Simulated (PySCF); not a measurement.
## Electronic structure of Cl4H6P2Ti (cis-Ti(PH3)2Cl4) in real space

```xyz
13

Ti   -0.9045   -0.0085   -0.9298
P    -0.8039    0.3798    1.6681
H     0.4156    0.2481    2.3850
H    -1.6135   -0.4639    2.4669
H    -1.2012    1.6498    2.1553
Cl   -0.5563   -0.4024   -3.0705
P     1.6902   -0.3826   -0.7628
H     2.1981   -1.6490   -1.1450
H     2.3677   -0.2459    0.4785
H     2.5095    0.4667   -1.5464
Cl   -3.0544    0.3695   -0.6256
Cl   -0.1625    2.1452   -0.8790
Cl   -0.8541   -2.1588   -0.1726
```

Geometry: PBE0-D3(BJ)/def2-SVP.

The calculation used PySCF 2.14.0, CAM-B3LYP/def2-SVPD, SCF density, gas phase.

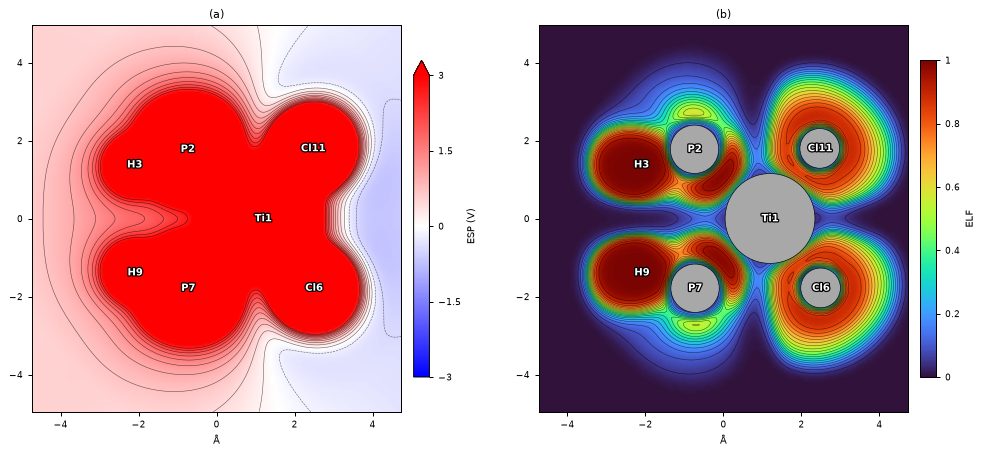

Figure 1. (a) molecular electrostatic potential; (b) ELF on the plane of atoms Ti1, P7 and H9. Grey discs cover the atomic cores in the ELF map.

Q: Read the bonding off the picture.

A:
- Atoms in the plane: Ti, P, H and Cl.
- Ti–Cl (2.20 Å): the ELF peaks at about 0.85 in the valence shell of Cl, 0.8 Å from its nucleus, and is about 0.40 at the midpoint.
- Ti–P (2.63 Å): the ELF peaks at about 1 in the valence shell of P, 1.0 Å from its nucleus, and is about 0.70 at the midpoint.
- P–H (1.42 Å): the ELF climbs to about 1 towards the hydrogen, as it does in any bond to H.
- In this plane, outside the dense part of the molecule, the potential is most negative (−0.7 V) near Cl6 and Cl11.

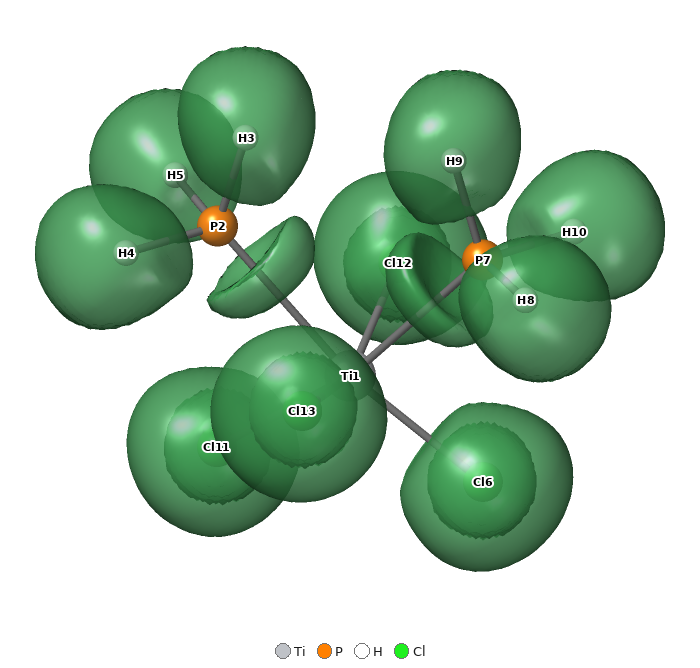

Figure 2. Isosurface of the electron localisation function at 0.8 (green), seen at an oblique angle. Only the valence region is drawn (cores and ρ < 0.01 e/Å³ removed).

Q: What do the ELF domains correspond to?

A: The surface consists of six regions around hydrogen nuclei, two lobes of the valence shell of P pointing towards Ti (polar bonds) and four regions wrapped around Cl (the valence shell of each).

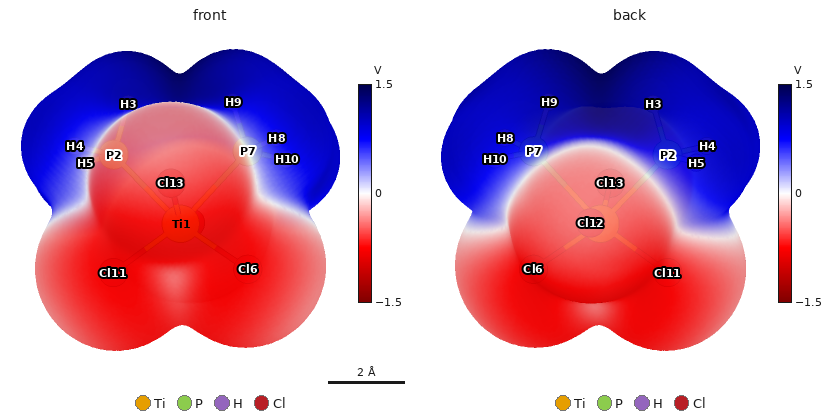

Figure 3. The molecular electrostatic potential painted on the density surface at 0.001 e/bohr³, seen from the front and from behind; the colour scale runs from red (negative) to blue (positive).

Q: Describe the electrostatic potential map.

A: The most negative region (about −0.9 V, or −21 kcal/mol for a unit charge) lies over Cl6, Cl11, Cl12 and Cl13, the most positive (about +1.4 V, or +32 kcal/mol for a unit charge) over H3 and H9.

Run time: the TDDFT CAM-B3LYP/def2-SVPD run behind this (13 atoms in its input) took 1.8 min (wall time) on one thread of Arm Neoverse V1, with a peak memory of 1.4 GiB. The host was shared, so the time is rough.
